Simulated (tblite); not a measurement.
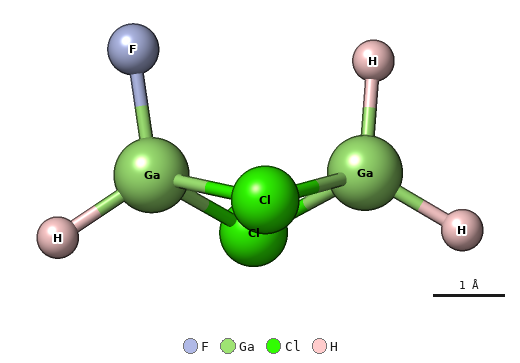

The structure as given in the input (ball-and-stick view, seen on its broad side). Sticks mark near contacts. Bond lengths as drawn: Cl–Ga 2.20 to 2.23 Å, F–Ga 1.80 Å and Ga–H 1.59 to 1.61 Å.

Geometry relaxation of Ga2H3Cl2F (part 1 of 2)

- system: Ga2H3Cl2F
- method: GFN2-xTB geometry optimisation, gas phase (tblite 0.8.0)

## Input file
```
{"job": {"kind": "relax", "xc": "GFN2-xTB", "basis": "xTB"}, "charge": 0, "multiplicity": 1}
F     -1.925300     1.419300     0.479400
Ga    -1.477400    -0.193700    -0.168800
Cl     0.006600    -1.099400     1.225000
Ga     1.507100     0.095100     0.106900
Cl     0.175600    -0.149600    -1.632300
H     -2.699200    -1.140400    -0.576100
H      1.471800     1.647000     0.548900
H      2.949900    -0.568900    -0.007500
```

The first line tells a small driver script what to run in tblite; the rest is the geometry in Å.

Machine: 1 CPU thread, shared host.

Launch command:
```bash
OMP_NUM_THREADS=1 python <driver script> task.json out
```

## Output
```
step      E/eV     max force
  0    -489.04952    1.331
  1    -489.13553    0.940
  2    -489.23344    0.229
  3    -489.23680    0.215
  4    -489.26430    0.289
  5    -489.27191    0.275
  6    -489.28450    0.303
  7    -489.29206    0.271
  8    -489.29985    0.272
  9    -489.30662    0.297
 10    -489.31507    0.295
 11    -489.32215    0.266
 12    -489.32902    0.355
 13    -489.33941    0.403
 14    -489.35771    0.579
 15    -489.38313    0.646
 16    -489.40939    0.570
 17    -489.43457    0.344
 18    -489.44452    0.249
 19    -489.45083    0.246
 20    -489.45786    0.259
 21    -489.46503    0.230
 22    -489.47245    0.294
 23    -489.47792    0.276
 24    -489.48278    0.186
 25    -489.48657    0.158
 26    -489.48995    0.132
 27    -489.49322    0.142
 28    -489.49492    0.085
 29    -489.49538    0.052
 30    -489.49563    0.049
 31    -489.49586    0.049
 32    -489.49617    0.041
 33    -489.49632    0.036
 34    -489.49652    0.050
 35    -489.49679    0.054
 36    -489.49719    0.054
 37    -489.49755    0.051
 38    -489.49776    0.034
 39    -489.49788    0.030
 40    -489.49802    0.032
 41    -489.49816    0.025
 42    -489.49825    0.017
 43    -489.49828    0.018
 44    -489.49830    0.018
 45    -489.49833    0.017
 46    -489.49839    0.025
 47    -489.49845    0.027
 48    -489.49850    0.018
 49    -489.49853    0.014
 50    -489.49855    0.012
 51    -489.49856    0.009
```

## Trajectory as extended XYZ (Å, eV, eV/Å), 52 frames, from step=0 to step=51
```
8
Properties=species:S:1:pos:R:3:forces:R:3 step=0 energy=-489.04952
F    -1.9253    1.4193    0.4794    0.0080  -0.5320  -0.2650
Ga   -1.4774   -0.1937   -0.1688   -1.3250   0.0600   0.1080
Cl    0.0066   -1.0994    1.2250    0.0020  -0.3430   0.8520
Ga    1.5071    0.0951    0.1069    1.0880   0.6690   0.3450
Cl    0.1756   -0.1496   -1.6323    0.0580   0.2160  -1.0810
H    -2.6992   -1.1404   -0.5761    0.6240   0.4510   0.1860
H     1.4718    1.6470    0.5489   -0.0010  -0.4590  -0.0950
H     2.9499   -0.5689   -0.0075   -0.4530  -0.0620  -0.0510
8
Properties=species:S:1:pos:R:3:forces:R:3 step=1 energy=-489.13553
F    -1.9252    1.4117    0.4756   -0.0290  -0.4220  -0.2200
Ga   -1.4964   -0.1929   -0.1672   -0.9080   0.0050   0.0790
Cl    0.0066   -1.1043    1.2371    0.0120  -0.2000   0.6450
Ga    1.5226    0.1047    0.1118    0.7540   0.5030   0.2490
Cl    0.1764   -0.1465   -1.6477    0.0360   0.2120  -0.7800
H    -2.6903   -1.1340   -0.5735    0.4680   0.3500   0.1440
H     1.4718    1.6404    0.5475    0.0070  -0.3520  -0.0630
H     2.9434   -0.5697   -0.0082   -0.3390  -0.0960  -0.0530
8
Properties=species:S:1:pos:R:3:forces:R:3 step=2 energy=-489.23344
F    -1.9267    1.3897    0.4642   -0.1240  -0.0910  -0.0850
Ga   -1.5437   -0.1926   -0.1631    0.2060  -0.0370   0.0540
Cl    0.0073   -1.1147    1.2707    0.0300   0.1220   0.1760
Ga    1.5619    0.1309    0.1248   -0.0290   0.0410   0.0090
Cl    0.1783   -0.1355   -1.6884   -0.0100   0.2000  -0.1110
H    -2.6659   -1.1158   -0.5660   -0.0600  -0.0400  -0.0200
H     1.4721    1.6221    0.5442    0.0140   0.0090   0.0410
H     2.9258   -0.5747   -0.0110   -0.0270  -0.2040  -0.0640
8
Properties=species:S:1:pos:R:3:forces:R:3 step=3 energy=-489.23680
F    -1.9285    1.3877    0.4626   -0.1260  -0.0720  -0.0760
Ga   -1.5423   -0.1931   -0.1622    0.2030  -0.0610   0.0380
Cl    0.0077   -1.1133    1.2744    0.0330   0.1310   0.1570
Ga    1.5628    0.1323    0.1253   -0.0380   0.0120  -0.0050
Cl    0.1782   -0.1323   -1.6914   -0.0070   0.1950  -0.0800
H    -2.6660   -1.1158   -0.5660   -0.0480  -0.0340  -0.0160
H     1.4723    1.6216    0.5447    0.0160   0.0260   0.0460
H     2.9248   -0.5778   -0.0120   -0.0320  -0.1960  -0.0630
8
Properties=species:S:1:pos:R:3:forces:R:3 step=4 energy=-489.26430
F    -1.9559    1.3642    0.4420   -0.1250   0.0540  -0.0120
Ga   -1.5141   -0.2047   -0.1518   -0.0060  -0.2590  -0.1290
Cl    0.0148   -1.0893    1.3202    0.0610   0.1740  -0.0140
Ga    1.5683    0.1449    0.1292   -0.0370  -0.2350  -0.1320
Cl    0.1772   -0.0865   -1.7237    0.0270   0.1340   0.1970
H    -2.6692   -1.1178   -0.5673    0.1750   0.0730   0.0540
H     1.4757    1.6205    0.5533    0.0490   0.1330   0.0720
H     2.9123   -0.6219   -0.0264   -0.1440  -0.0740  -0.0360
8
Properties=species:S:1:pos:R:3:forces:R:3 step=5 energy=-489.27191
F    -1.9683    1.3565    0.4342   -0.1050   0.0260  -0.0170
Ga   -1.5023   -0.2130   -0.1498   -0.0860  -0.2160  -0.1390
Cl    0.0185   -1.0771    1.3367    0.0590   0.1670  -0.0510
Ga    1.5688    0.1454    0.1283   -0.0270  -0.2230  -0.1390
Cl    0.1772   -0.0673   -1.7320    0.0340   0.1060   0.2510
H    -2.6684   -1.1179   -0.5672    0.2250   0.0780   0.0650
H     1.4778    1.6225    0.5577    0.0680   0.1000   0.0600
H     2.9057   -0.6397   -0.0324   -0.1700  -0.0370  -0.0290
8
Properties=species:S:1:pos:R:3:forces:R:3 step=6 energy=-489.28450
F    -1.9930    1.3422    0.4192   -0.0520  -0.0770  -0.0450
Ga   -1.4829   -0.2317   -0.1492   -0.1710  -0.0240  -0.0960
Cl    0.0264   -1.0512    1.3654    0.0390   0.1350  -0.1000
Ga    1.5691    0.1420    0.1237   -0.0190  -0.0940  -0.1040
Cl    0.1780   -0.0299   -1.7411    0.0350   0.0520   0.2960
H    -2.6616   -1.1167   -0.5655    0.2380   0.0280   0.0560
H     1.4834    1.6277    0.5670    0.1080  -0.0250   0.0170
H     2.8898   -0.6730   -0.0441   -0.1790   0.0040  -0.0230
8
Properties=species:S:1:pos:R:3:forces:R:3 step=7 energy=-489.29206
F    -2.0076    1.3332    0.4103   -0.0250  -0.1320  -0.0610
Ga   -1.4759   -0.2429   -0.1511   -0.1430   0.1300  -0.0280
Cl    0.0316   -1.0341    1.3786    0.0120   0.1060  -0.1110
Ga    1.5686    0.1377    0.1187   -0.0220   0.0370  -0.0490
Cl    0.1792   -0.0085   -1.7393    0.0240   0.0230   0.2690
H    -2.6528   -1.1154   -0.5634    0.1720  -0.0510   0.0230
H     1.4887    1.6303    0.5725    0.1310  -0.1160  -0.0160
H     2.8773   -0.6909   -0.0508   -0.1490   0.0030  -0.0270
8
Properties=species:S:1:pos:R:3:forces:R:3 step=8 energy=-489.29985
F    -2.0213    1.3229    0.4013   -0.0180  -0.1390  -0.0630
Ga   -1.4733   -0.2509   -0.1544   -0.0490   0.2610   0.0580
Cl    0.0366   -1.0158    1.3864   -0.0250   0.0680  -0.1000
Ga    1.5672    0.1330    0.1122   -0.0150   0.1710   0.0300
Cl    0.1810    0.0109   -1.7293    0.0020   0.0030   0.1820
H    -2.6400   -1.1152   -0.5607    0.0500  -0.1620  -0.0280
H     1.4969    1.6308    0.5773    0.1500  -0.1850  -0.0430
H     2.8621   -0.7063   -0.0574   -0.0960  -0.0180  -0.0360
8
Properties=species:S:1:pos:R:3:forces:R:3 step=9 energy=-489.30662
F    -2.0326    1.3128    0.3933   -0.0380  -0.0760  -0.0410
Ga   -1.4727   -0.2527   -0.1566    0.0230   0.2780   0.1030
Cl    0.0402   -0.9996    1.3896   -0.0560   0.0330  -0.0720
Ga    1.5654    0.1315    0.1071    0.0150   0.2280   0.0910
Cl    0.1825    0.0260   -1.7161   -0.0180  -0.0030   0.0750
H    -2.6281   -1.1182   -0.5589   -0.0340  -0.2360  -0.0630
H     1.5066    1.6279    0.5803    0.1600  -0.1890  -0.0490
H     2.8478   -0.7183   -0.0632   -0.0520  -0.0350  -0.0440
8
Properties=species:S:1:pos:R:3:forces:R:3 step=10 energy=-489.31507
F    -2.0490    1.2981    0.3817   -0.0870   0.0720   0.0090
Ga   -1.4709   -0.2503   -0.1571    0.0550   0.1730   0.1060
Cl    0.0439   -0.9774    1.3937   -0.0840  -0.0040  -0.0310
Ga    1.5640    0.1344    0.1026    0.0710   0.1970   0.1370
Cl    0.1841    0.0467   -1.6989   -0.0410  -0.0040  -0.0580
H    -2.6133   -1.1269   -0.5579   -0.0670  -0.2750  -0.0820
H     1.5226    1.6206    0.5835    0.1690  -0.1170  -0.0320
H     2.8278   -0.7357   -0.0721   -0.0150  -0.0420  -0.0490
8
Properties=species:S:1:pos:R:3:forces:R:3 step=11 energy=-489.32215
F    -2.0674    1.2848    0.3701   -0.1380   0.2190   0.0610
Ga   -1.4674   -0.2466   -0.1551    0.0220   0.0070   0.0600
Cl    0.0461   -0.9561    1.4004   -0.0960  -0.0240  -0.0070
Ga    1.5651    0.1414    0.1014    0.1110   0.0690   0.1290
Cl    0.1848    0.0686   -1.6874   -0.0510  -0.0020  -0.1290
H    -2.6008   -1.1395   -0.5584   -0.0230  -0.2520  -0.0720
H     1.5404    1.6121    0.5865    0.1780   0.0120   0.0060
H     2.8083   -0.7552   -0.0820   -0.0030  -0.0290  -0.0470
8
Properties=species:S:1:pos:R:3:forces:R:3 step=12 energy=-489.32902
F    -2.0902    1.2744    0.3584   -0.1680   0.3000   0.0900
Ga   -1.4624   -0.2442   -0.1518   -0.0520  -0.1190   0.0070
Cl    0.0470   -0.9338    1.4101   -0.0940  -0.0320   0.0020
Ga    1.5690    0.1496    0.1026    0.1190  -0.0980   0.0810
Cl    0.1844    0.0933   -1.6805   -0.0500  -0.0020  -0.1440
H    -2.5883   -1.1563   -0.5601    0.0540  -0.2000  -0.0470
H     1.5616    1.6042    0.5904    0.1890   0.1590   0.0520
H     2.7879   -0.7778   -0.0936    0.0020  -0.0070  -0.0410
8
Properties=species:S:1:pos:R:3:forces:R:3 step=13 energy=-489.33941
F    -2.1291    1.2635    0.3417   -0.1690   0.3010   0.0940
Ga   -1.4558   -0.2431   -0.1466   -0.1760  -0.1860  -0.0460
Cl    0.0469   -0.8994    1.4255   -0.0870  -0.0410   0.0120
Ga    1.5768    0.1597    0.1054    0.0970  -0.2960   0.0050
Cl    0.1831    0.1322   -1.6723   -0.0450  -0.0040  -0.1330
H    -2.5672   -1.1858   -0.5634    0.1540  -0.1220  -0.0100
H     1.5982    1.5958    0.5976    0.2090   0.3280   0.1070
H     2.7562   -0.8134   -0.1125    0.0180   0.0190  -0.0300
8
Properties=species:S:1:pos:R:3:forces:R:3 step=14 energy=-489.35771
F    -2.2033    1.2494    0.3132   -0.1190   0.1790   0.0620
Ga   -1.4496   -0.2421   -0.1383   -0.3650  -0.1680  -0.0980
Cl    0.0444   -0.8369    1.4505   -0.0780  -0.0510   0.0310
Ga    1.5925    0.1720    0.1104    0.0320  -0.5120  -0.0990
Cl    0.1797    0.2017   -1.6557   -0.0480  -0.0060  -0.0990
H    -2.5240   -1.2442   -0.5697    0.2760   0.0040   0.0450
H     1.6720    1.5861    0.6128    0.2520   0.4950   0.1650
H     2.6974   -0.8765   -0.1477    0.0490   0.0610  -0.0080
8
Properties=species:S:1:pos:R:3:forces:R:3 step=15 energy=-489.38313
F    -2.3167    1.2336    0.2730    0.0040  -0.0700   0.0020
Ga   -1.4533   -0.2375   -0.1279   -0.5610  -0.0850  -0.1530
Cl    0.0367   -0.7446    1.4812   -0.0700  -0.0520   0.0570
Ga    1.6175    0.1826    0.1170   -0.0620  -0.6170  -0.1810
Cl    0.1733    0.3016   -1.6252   -0.0700  -0.0070  -0.0460
H    -2.4504   -1.3377   -0.5792    0.3790   0.1950   0.1150
H     1.7939    1.5776    0.6372    0.3050   0.4980   0.1700
H     2.6079   -0.9661   -0.2007    0.0750   0.1380   0.0350
8
Properties=species:S:1:pos:R:3:forces:R:3 step=16 energy=-489.40939
F    -2.3926    1.2316    0.2514    0.0590  -0.2020  -0.0290
Ga   -1.4784   -0.2267   -0.1236   -0.5330  -0.0810  -0.1850
Cl    0.0242   -0.6879    1.4884   -0.0610  -0.0350   0.0790
Ga    1.6378    0.1821    0.1225   -0.1680  -0.4090  -0.1370
Cl    0.1664    0.3578   -1.5961   -0.0950   0.0070  -0.0210
H    -2.3884   -1.4097   -0.5857    0.3620   0.3290   0.1490
H     1.8934    1.5762    0.6538    0.2840   0.2840   0.0960
H     2.5467   -1.0140   -0.2352    0.1520   0.1060   0.0470
8
Properties=species:S:1:pos:R:3:forces:R:3 step=17 energy=-489.43457
F    -2.4187    1.2395    0.2499   -0.0030  -0.1680  -0.0260
Ga   -1.5204   -0.2171   -0.1278   -0.2030  -0.0630  -0.1410
Cl    0.0106   -0.6753    1.4778   -0.0680  -0.0050   0.0720
Ga    1.6484    0.1714    0.1256   -0.3010   0.0490   0.0130
Cl    0.1598    0.3654   -1.5785   -0.1250   0.0250  -0.0120
H    -2.3477   -1.4403   -0.5860    0.1950   0.2630   0.1040
H     1.9510    1.5818    0.6601    0.2020  -0.0010  -0.0050
H     2.5260   -1.0161   -0.2456    0.3030  -0.0990  -0.0050
8
Properties=species:S:1:pos:R:3:forces:R:3 step=18 energy=-489.44452
F    -2.4585    1.2258    0.2335    0.0060  -0.1920  -0.0290
Ga   -1.5366   -0.2204   -0.1307   -0.0010   0.0920  -0.0620
Cl    0.0073   -0.6419    1.4928   -0.1060   0.0120   0.0060
Ga    1.6519    0.1699    0.1250   -0.2270   0.0930   0.0430
Cl    0.1550    0.4033   -1.5676   -0.1570   0.0050   0.0290
H    -2.3091   -1.4606   -0.5839    0.0820   0.1410   0.0520
H     2.0008    1.5820    0.6702    0.1640  -0.1570  -0.0690
H     2.4983   -1.0486   -0.2640    0.2390   0.0060   0.0300
8
Properties=species:S:1:pos:R:3:forces:R:3 step=19 energy=-489.45083
F    -2.4577    1.2217    0.2340   -0.0630  -0.0970  -0.0090
Ga   -1.5485   -0.2184   -0.1359    0.1830   0.1290  -0.0020
Cl    0.0030   -0.6428    1.4893   -0.1200   0.0150   0.0070
Ga    1.6451    0.1678    0.1247   -0.1550   0.1100   0.0700
Cl    0.1503    0.4004   -1.5625   -0.1630   0.0190  -0.0100
H    -2.2990   -1.4550   -0.5806   -0.0290  -0.0070  -0.0070
H     2.0111    1.5808    0.6691    0.1350  -0.1880  -0.0820
H     2.5048   -1.0451   -0.2628    0.2110   0.0180   0.0320
8
Properties=species:S:1:pos:R:3:forces:R:3 step=20 energy=-489.45786
F    -2.4854    1.2105    0.2243   -0.1080  -0.0320   0.0070
Ga   -1.5585   -0.2116   -0.1394    0.2270   0.0460   0.0070
Cl   -0.0058   -0.6202    1.4919   -0.1180   0.0160   0.0320
Ga    1.6390    0.1698    0.1266   -0.0050   0.0110   0.0560
Cl    0.1403    0.4220   -1.5473   -0.1500   0.0430  -0.0630
H    -2.2705   -1.4720   -0.5793   -0.0530  -0.0040  -0.0130
H     2.0556    1.5735    0.6723    0.0940  -0.2210  -0.0970
H     2.4943   -1.0624   -0.2736    0.1120   0.1410   0.0720
8
Properties=species:S:1:pos:R:3:forces:R:3 step=21 energy=-489.46503
F    -2.4920    1.2030    0.2232   -0.1490   0.0370   0.0230
Ga   -1.5578   -0.2065   -0.1432    0.2130  -0.0160   0.0160
Cl   -0.0148   -0.6175    1.4920   -0.0870   0.0170   0.0550
Ga    1.6283    0.1708    0.1293    0.0990  -0.1110   0.0120
Cl    0.1288    0.4247   -1.5451   -0.0910   0.0630  -0.0930
H    -2.2629   -1.4696   -0.5773   -0.0750  -0.0320  -0.0250
H     2.0729    1.5645    0.6686    0.0710  -0.1700  -0.0790
H     2.5066   -1.0601   -0.2721    0.0190   0.2110   0.0900
8
Properties=species:S:1:pos:R:3:forces:R:3 step=22 energy=-489.47245
F    -2.5125    1.1937    0.2188   -0.1330   0.0270   0.0210
Ga   -1.5521   -0.2013   -0.1457    0.0830  -0.0690   0.0090
Cl   -0.0276   -0.6064    1.4982   -0.0280   0.0250   0.0640
Ga    1.6201    0.1705    0.1336    0.1590  -0.2080  -0.0460
Cl    0.1131    0.4385   -1.5452    0.0040   0.0740  -0.0800
H    -2.2507   -1.4749   -0.5764   -0.0530   0.0120  -0.0120
H     2.1042    1.5512    0.6653    0.0390  -0.1250  -0.0620
H     2.5145   -1.0618   -0.2731   -0.0710   0.2650   0.1060
8
Properties=species:S:1:pos:R:3:forces:R:3 step=23 energy=-489.47792
F    -2.5285    1.1865    0.2162   -0.0920  -0.0160   0.0110
Ga   -1.5454   -0.1995   -0.1474   -0.0280  -0.0460   0.0140
Cl   -0.0374   -0.5996    1.5057    0.0270   0.0360   0.0480
Ga    1.6164    0.1667    0.1363    0.1360  -0.2120  -0.0770
Cl    0.1013    0.4495   -1.5501    0.0850   0.0670  -0.0360
H    -2.2446   -1.4757   -0.5757   -0.0410   0.0220  -0.0080
H     2.1254    1.5391    0.6613    0.0150  -0.0890  -0.0480
H     2.5220   -1.0576   -0.2710   -0.1020   0.2380   0.0950
8
Properties=species:S:1:pos:R:3:forces:R:3 step=24 energy=-489.48278
F    -2.5524    1.1774    0.2106   -0.0380  -0.0750  -0.0030
Ga   -1.5417   -0.1984   -0.1481   -0.1130  -0.0060   0.0190
Cl   -0.0455   -0.5856    1.5157    0.0710   0.0470   0.0160
Ga    1.6179    0.1603    0.1372    0.0600  -0.1290  -0.0700
Cl    0.0925    0.4682   -1.5520    0.1370   0.0490   0.0180
H    -2.2336   -1.4818   -0.5754   -0.0260   0.0410  -0.0020
H     2.1530    1.5253    0.6585   -0.0110  -0.0820  -0.0450
H     2.5189   -1.0559   -0.2711   -0.0790   0.1540   0.0670
8
Properties=species:S:1:pos:R:3:forces:R:3 step=25 energy=-489.48657
F    -2.5732    1.1663    0.2042   -0.0060  -0.1020  -0.0090
Ga   -1.5401   -0.1987   -0.1483   -0.1290   0.0410   0.0310
Cl   -0.0483   -0.5705    1.5250    0.0840   0.0500  -0.0200
Ga    1.6210    0.1538    0.1353   -0.0300  -0.0180  -0.0340
Cl    0.0901    0.4870   -1.5506    0.1460   0.0270   0.0530
H    -2.2242   -1.4855   -0.5749   -0.0240   0.0290  -0.0070
H     2.1731    1.5117    0.6559   -0.0210  -0.0680  -0.0410
H     2.5106   -1.0547   -0.2712   -0.0200   0.0410   0.0280
8
Properties=species:S:1:pos:R:3:forces:R:3 step=26 energy=-489.48995
F    -2.6021    1.1496    0.1928    0.0130  -0.1090  -0.0100
Ga   -1.5414   -0.1985   -0.1480   -0.1080   0.0600   0.0430
Cl   -0.0477   -0.5444    1.5355    0.0670   0.0450  -0.0520
Ga    1.6247    0.1491    0.1315   -0.0810   0.0780   0.0150
Cl    0.0915    0.5157   -1.5409    0.1180   0.0070   0.0590
H    -2.2073   -1.4950   -0.5744   -0.0170   0.0290  -0.0090
H     2.2006    1.4962    0.6554   -0.0250  -0.0670  -0.0440
H     2.4909   -1.0633   -0.2765    0.0340  -0.0430  -0.0020
8
Properties=species:S:1:pos:R:3:forces:R:3 step=27 energy=-489.49322
F    -2.6324    1.1275    0.1788    0.0030  -0.0750  -0.0010
Ga   -1.5437   -0.1976   -0.1474   -0.0460   0.0530   0.0540
Cl   -0.0441   -0.5134    1.5454    0.0260   0.0310  -0.0710
Ga    1.6263    0.1470    0.1266   -0.0800   0.1030   0.0560
Cl    0.0961    0.5479   -1.5259    0.0620  -0.0060   0.0330
H    -2.1885   -1.5036   -0.5735   -0.0120   0.0160  -0.0160
H     2.2277    1.4779    0.6545   -0.0130  -0.0380  -0.0380
H     2.4677   -1.0762   -0.2832    0.0620  -0.0850  -0.0180
```

Timing: the GFN2-xTB geometry optimisation behind this (8 atoms in its input) needed 0.51 s of wall time on one thread of Arm Neoverse N1, with a peak memory of 0.18 GiB. The machine was shared with other jobs.
